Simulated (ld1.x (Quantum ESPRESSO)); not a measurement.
# A PAW potential for nickel, from input to tests

Task: generate the file, and judge it by its errors in other configurations, its logarithmic derivatives, its ghosts and its cutoff.

The numbers are computed with ld1.x (Quantum ESPRESSO) 7.5 (PBEsol, scalar-relativistic, spin-unpolarised reference atom).

## (1) The design

Typed settings, in words:

- element: nickel (Ni, Z = 28)
- type: PAW
- frozen core: [Ne] 3s2
- valence charge: 16
- reference configuration: 3p6 3d8 4s2 4p0
- partial waves: 4s (bound): rcut 2.05, rcutus 2.30 bohr; 4s channel at 0.1 Ry: rcut 2.05, rcutus 2.30 bohr; 3p (bound): rcut 1.10, rcutus 1.30 bohr; 4p (bound, empty): rcut 1.10, rcutus 1.30 bohr; 3d (bound): rcut 1.55, rcutus 1.85 bohr; 3d channel at -0.15 Ry: rcut 1.55, rcutus 1.85 bohr
- local potential: all-electron potential smoothed inside 1.65 bohr (lloc = -1)
- core correction: a·sin(br)/r model core inside 1.50 bohr
- augmentation charge: BG, radius 1.15 bohr

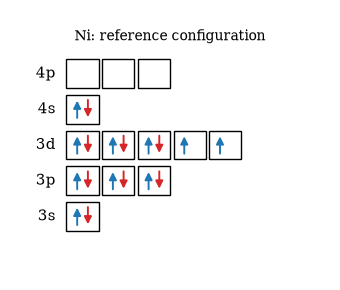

The outer shells as boxes. The arrows follow Hund's rule for the drawing; the calculation itself is spin-unpolarised.

An earlier all-electron run gives the scale for the radii.

All-electron outer shells of the reference configuration (PBEsol, scalar-relativistic, ld1.x):

```json
{"shell": "2p", "level (eV)": "-844.17", "outermost node (bohr)": "–", "outermost maximum (bohr)": "0.16"}
{"shell": "3s", "level (eV)": "-110.78", "outermost node (bohr)": "0.30", "outermost maximum (bohr)": "0.64"}
{"shell": "3p", "level (eV)": "-71.25", "outermost node (bohr)": "0.27", "outermost maximum (bohr)": "0.65"}
{"shell": "3d", "level (eV)": "-8.90", "outermost node (bohr)": "–", "outermost maximum (bohr)": "0.63"}
{"shell": "4s", "level (eV)": "-5.66", "outermost node (bohr)": "0.92", "outermost maximum (bohr)": "2.24"}
{"shell": "4p", "level (eV)": "-1.19", "outermost node (bohr)": "1.00", "outermost maximum (bohr)": "3.14"}
```

## (2) The generation run

Contents of Ni.in:

```
 &input
   title='Ni', zed=28., rel=1, dft='PBESOL', iswitch=3,
   config='[Ar] 3d8 4s2 4p0',
   nld=3, rlderiv=2.50, eminld=-7.0, emaxld=5.0, deld=0.02
 /
 &inputp
   pseudotype=3, lpaw=.true., tm=.true., lloc=-1, rcloc=1.65,
   nlcc=.true., rcore=1.50,
   which_augfun='BG', rmatch_augfun=1.15,
   file_pseudopw='Ni.UPF', file_wfcaegen='ae.wfc', file_wfcncgen='nc.wfc', file_beta='beta', file_chi='chi', file_wfcusgen='us.wfc'
 /
6
4S  1  0   2.00   0.00  2.05  2.30  0.0
4S  1  0   0.00   0.10  2.05  2.30  0.0
3P  2  1   6.00   0.00  1.10  1.30  0.0
4P  3  1   0.00   0.00  1.10  1.30  0.0
3D  3  2   8.00   0.00  1.55  1.85  0.0
3D  3  2   0.00  -0.15  1.55  1.85  0.0
 &test
   configts(1)='3p6 3d8 4s2 4p0'
 /
```

Launch:

```
$ ld1.x < Ni.in > Ni.out
```

The output, Ni.out (without the banner and most projector matrices):

```text
     Program LD1 v.7.5
     --------------------------- All-electron run ----------------------------

     Ni
     scalar relativistic calculation

     atomic number is 28.00
     dft =PBESOL   lsd =0 sic =0 latt =0  beta=0.20 tr2=1.0E-14
     Exchange-correlation= PBESOL
                           (   1   4  10   8   0   0   0)
     mesh =1195 r(mesh) =  98.77016 a.u. xmin = -7.00 dx = 0.01250
     1 Ry =  13.60569312 eV, c = 137.03599908

     n l     nl                  e(Ry)          e(Ha)          e(eV)
     1 0     1S 1( 2.00)      -603.0081      -301.5041     -8204.3437
     2 0     2S 1( 2.00)       -72.0919       -36.0459      -980.8602
     2 1     2P 1( 6.00)       -62.0452       -31.0226      -844.1684
     3 0     3S 1( 2.00)        -8.1420        -4.0710      -110.7772
     3 1     3P 1( 6.00)        -5.2371        -2.6186       -71.2545
     3 2     3D 1( 8.00)        -0.6542        -0.3271        -8.9004
     4 0     4S 1( 2.00)        -0.4162        -0.2081        -5.6621
     4 1     4P 1( 0.00)        -0.0876        -0.0438        -1.1922

     final scf error:  5.1E-15 reached in  39 iterations

     Etot =   -3038.473244 Ry,   -1519.236622 Ha,  -41340.534517 eV

     Ekin =    3080.334450 Ry,    1540.167225 Ha,   41910.085242 eV
     Encl =   -7295.645835 Ry,   -3647.822917 Ha,  -99262.318363 eV
     Eh   =    1300.641018 Ry,     650.320509 Ha,   17696.122551 eV
     Exc  =    -123.802877 Ry,     -61.901438 Ha,   -1684.423945 eV

     normalization and overlap integrals

     s(1S/1S) =  1.000000  <r> =   0.0541  <r2> =    0.0039  r(max) =   0.0353
     s(2S/2S) =  1.000000  <r> =   0.2451  <r2> =    0.0709  r(max) =   0.2055
     s(2P/2P) =  1.000000  <r> =   0.2154  <r2> =    0.0570  r(max) =   0.1641
     s(3S/3S) =  1.000000  <r> =   0.7406  <r2> =    0.6339  r(max) =   0.6410
     s(3P/3P) =  1.000000  <r> =   0.7790  <r2> =    0.7171  r(max) =   0.6491
     s(3D/3D) =  1.000000  <r> =   1.0113  <r2> =    1.3894  r(max) =   0.6252
     s(4S/4S) =  1.000000  <r> =   2.7945  <r2> =    9.1358  r(max) =   2.2374
     s(4P/4P) =  1.000000  <r> =   4.3319  <r2> =   22.9842  r(max) =   3.1355

     ------------------------ End of All-electron run ------------------------

     --------------------- Generating PAW atomic setup --------------------

      Generating local potential from pseudized AE potential:
      Matching radius rcloc =   1.6500

      Local pseudo, rcloc= 1.637 Estimated cut-off energy=     9.24 Ry

      Computing core charge for nlcc:

       r > 1.52 : true rho core
       r < 1.52 : rho core = a sin(br)/r    a=   0.28  b=   1.85

      Integrated core pseudo-charge :   0.27
      Wfc-us  4S rcutus= 2.323  Estimated cut-off energy=     8.32 Ry
      Wfc-us  4S rcutus= 2.323  Estimated cut-off energy=     9.24 Ry
      Wfc-us  3P rcutus= 1.307  Estimated cut-off energy=    49.43 Ry
      Wfc-us  4P rcutus= 1.307  Estimated cut-off energy=    92.55 Ry
      Wfc-us  3D rcutus= 1.855  Estimated cut-off energy=    34.28 Ry
      Wfc-us  3D rcutus= 1.855  Estimated cut-off energy=    52.12 Ry

     Required augmentation: BG   radius:    1.150000
     Message from routine us2paw:
     WARNING: using Bloechl style augmentation functions is not a good idea, as analytical overlap are not implemented in pwscf: use BESSEL or GAUSS instead.
     Message from routine us2paw:
     WARNING: using Bloechl style augmentation functions is not a good idea, as analytical overlap are not implemented in pwscf: use BESSEL or GAUSS instead.
     Message from routine us2paw:
     WARNING: using Bloechl style augmentation functions is not a good idea, as analytical overlap are not implemented in pwscf: use BESSEL or GAUSS instead.
     Message from routine us2paw:
     WARNING: using Bloechl style augmentation functions is not a good idea, as analytical overlap are not implemented in pwscf: use BESSEL or GAUSS instead.
     [... 1 repeated line left out ...]
     WARNING: using Bloechl style augmentation functions is not a good idea, as analytical overlap are not implemented in pwscf: use BESSEL or GAUSS instead.
     [... 1 repeated line left out ...]
     WARNING: using Bloechl style augmentation functions is not a good idea, as analytical overlap are not implemented in pwscf: use BESSEL or GAUSS instead.
     [... 1 repeated line left out ...]
     WARNING: using Bloechl style augmentation functions is not a good idea, as analytical overlap are not implemented in pwscf: use BESSEL or GAUSS instead.
     [... 1 repeated line left out ...]
     WARNING: using Bloechl style augmentation functions is not a good idea, as analytical overlap are not implemented in pwscf: use BESSEL or GAUSS instead.
     [... 1 repeated line left out ...]
     WARNING: using Bloechl style augmentation functions is not a good idea, as analytical overlap are not implemented in pwscf: use BESSEL or GAUSS instead.
     [... 1 repeated line left out ...]
     WARNING: using Bloechl style augmentation functions is not a good idea, as analytical overlap are not implemented in pwscf: use BESSEL or GAUSS instead.
     [... 1 repeated line left out ...]
     WARNING: using Bloechl style augmentation functions is not a good idea, as analytical overlap are not implemented in pwscf: use BESSEL or GAUSS instead.
     [... 1 repeated line left out ...]
     WARNING: using Bloechl style augmentation functions is not a good idea, as analytical overlap are not implemented in pwscf: use BESSEL or GAUSS instead.
     [... 1 repeated line left out ...]
     WARNING: using Bloechl style augmentation functions is not a good idea, as analytical overlap are not implemented in pwscf: use BESSEL or GAUSS instead.
     [... 1 repeated line left out ...]
     WARNING: using Bloechl style augmentation functions is not a good idea, as analytical overlap are not implemented in pwscf: use BESSEL or GAUSS instead.
     [... 1 repeated line left out ...]
     WARNING: using Bloechl style augmentation functions is not a good idea, as analytical overlap are not implemented in pwscf: use BESSEL or GAUSS instead.
     [... 1 repeated line left out ...]
     WARNING: using Bloechl style augmentation functions is not a good idea, as analytical overlap are not implemented in pwscf: use BESSEL or GAUSS instead.
     [... 1 repeated line left out ...]
     WARNING: using Bloechl style augmentation functions is not a good idea, as analytical overlap are not implemented in pwscf: use BESSEL or GAUSS instead.
     [... 1 repeated line left out ...]
     WARNING: using Bloechl style augmentation functions is not a good idea, as analytical overlap are not implemented in pwscf: use BESSEL or GAUSS instead.
     [... 1 repeated line left out ...]
     WARNING: using Bloechl style augmentation functions is not a good idea, as analytical overlap are not implemented in pwscf: use BESSEL or GAUSS instead.
     [... 1 repeated line left out ...]
     WARNING: using Bloechl style augmentation functions is not a good idea, as analytical overlap are not implemented in pwscf: use BESSEL or GAUSS instead.
     [... 1 repeated line left out ...]
     WARNING: using Bloechl style augmentation functions is not a good idea, as analytical overlap are not implemented in pwscf: use BESSEL or GAUSS instead.
     [... 1 repeated line left out ...]
     WARNING: using Bloechl style augmentation functions is not a good idea, as analytical overlap are not implemented in pwscf: use BESSEL or GAUSS instead.
     [... 1 repeated line left out ...]
     WARNING: using Bloechl style augmentation functions is not a good idea, as analytical overlap are not implemented in pwscf: use BESSEL or GAUSS instead.
     [... 1 repeated line left out ...]
     WARNING: using Bloechl style augmentation functions is not a good idea, as analytical overlap are not implemented in pwscf: use BESSEL or GAUSS instead.
     [... 1 repeated line left out ...]
     WARNING: using Bloechl style augmentation functions is not a good idea, as analytical overlap are not implemented in pwscf: use BESSEL or GAUSS instead.
     [... 1 repeated line left out ...]
     WARNING: using Bloechl style augmentation functions is not a good idea, as analytical overlap are not implemented in pwscf: use BESSEL or GAUSS instead.
     Gaussians generated with zeta:    23.396148

     Estimated PAW energy = -345.934770 Ryd

     The PAW screened D coefficients
     0.98580     0.88195     0.00000     0.00000     0.00000     0.00000
     0.88195     0.79016     0.00000     0.00000     0.00000     0.00000
     0.00000     0.00000    -5.62069    -0.87885     0.00000     0.00000
     0.00000     0.00000    -0.87885    -0.51805     0.00000     0.00000
     0.00000     0.00000     0.00000     0.00000    -1.32174    -0.71289
     0.00000     0.00000     0.00000     0.00000    -0.71289    -0.45130

     The PAW descreened D coefficients (US)
    -4.33659    -3.88525     0.00000     0.00000     0.00000     0.00000
    -3.88525    -3.48343     0.00000     0.00000     0.00000     0.00000
     0.00000     0.00000     7.62069    -1.99928     0.00000     0.00000
     0.00000     0.00000    -1.99928    -1.54627     0.00000     0.00000
     0.00000     0.00000     0.00000     0.00000    24.85505    13.11768
     0.00000     0.00000     0.00000     0.00000    13.11768     6.85122

     ------------------- End of pseudopotential generation -------------------

     [... the all-electron block is printed once more ...]


     Computing logarithmic derivative in   2.48821
     Computing logarithmic derivative in   2.48821
     Computing the partial wave expansion
     R is outside the sphere for l=    0 j= 0.00
     R is outside the sphere for l=    0 j= 0.00
     R is outside the sphere for l=    1 j= 0.00
     R is outside the sphere for l=    1 j= 0.00
     R is outside the sphere for l=    2 j= 0.00
     R is outside the sphere for l=    2 j= 0.00

     ---------------------- Testing the pseudopotential ----------------------

     Ni
     scalar relativistic calculation

     atomic number is 28.00   valence charge is 16.00
     dft = SLA  PW   PSX  PSC   lsd =0 sic =0 latt =0  beta=0.20 tr2=1.0E-14
     mesh =1195 r(mesh) =  98.77016 xmin = -7.00 dx = 0.01250

     n l     nl             e AE (Ry)        e PS (Ry)    De AE-PS (Ry)
     2 1     3P   1( 6.00)       -5.23711       -5.23711        0.00000
     3 2     3D   1( 8.00)       -0.65417       -0.65417        0.00000
     1 0     4S   1( 2.00)       -0.41616       -0.41616        0.00000
     3 1     4P   1( 0.00)       -0.08762       -0.08762       -0.00000

     eps = 2.9E-15  iter =  6

     Etot =   -3038.473244 Ry,   -1519.236622 Ha,  -41340.534517 eV
     Etotps =  -345.934768 Ry,    -172.967384 Ha,   -4706.682290 eV

     Ekin =     316.702921 Ry,     158.351461 Ha,    4308.962760 eV
     Encl =    -764.619416 Ry,    -382.309708 Ha,  -10403.177136 eV
     Ehrt =     225.784603 Ry,     112.892301 Ha,    3071.956020 eV
     Ecxc =    -123.802876 Ry,     -61.901438 Ha,   -1684.423934 eV
     (Ecc =      -0.128806 Ry,      -0.064403 Ha,      -1.752497 eV)

     ---------------------- End of pseudopotential test ----------------------
```

Wall time 3.4 s (1 thread of Neoverse-V2, shared host). (Generation and the later configuration tests together.)

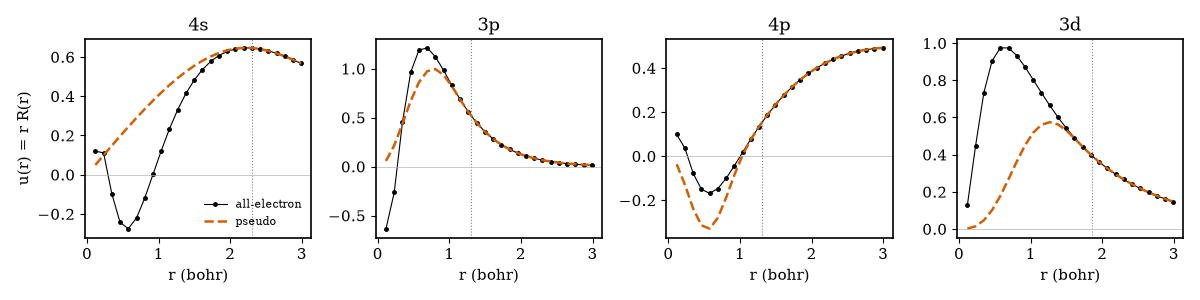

Bound waves of the atom and their pseudo partners (4s, 3p, 4p, 3d), with the matching radii dotted. The curves join 26 sampled radii, too few to resolve the innermost nodes.

(Part 1 of 2 ends here.)
